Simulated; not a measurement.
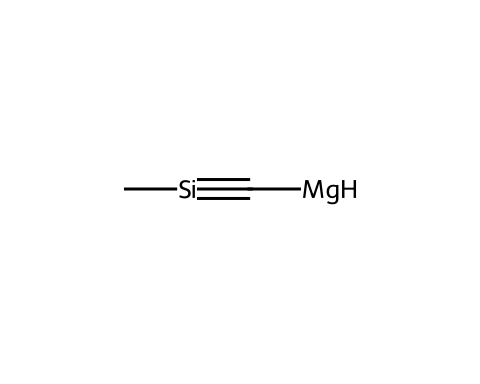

Structural formula above. The computed structure is the end point of a PBE0-D4/def2-TZVP optimisation. No frequency run is at hand to confirm it as a minimum.

Describe the 3D structure.

The molecule is C₂H₄MgSi. SMILES: `C[Si]#[C][MgH]`. This geometry has Cs symmetry. Coordination: 1 C tetrahedral; 1 Si bent; 1 C bent; 1 Mg linear.

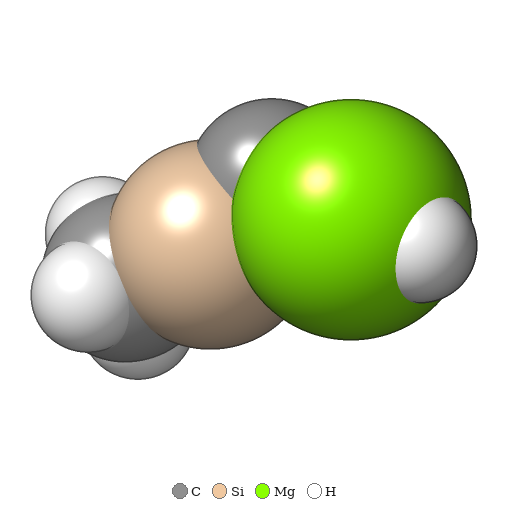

The PBE0-D4/def2-TZVP relaxation behind this (8 atoms in its input) took 73 s of wall time on 2 threads of Intel Xeon Platinum 8175M. The host was shared, and the program was a development build.
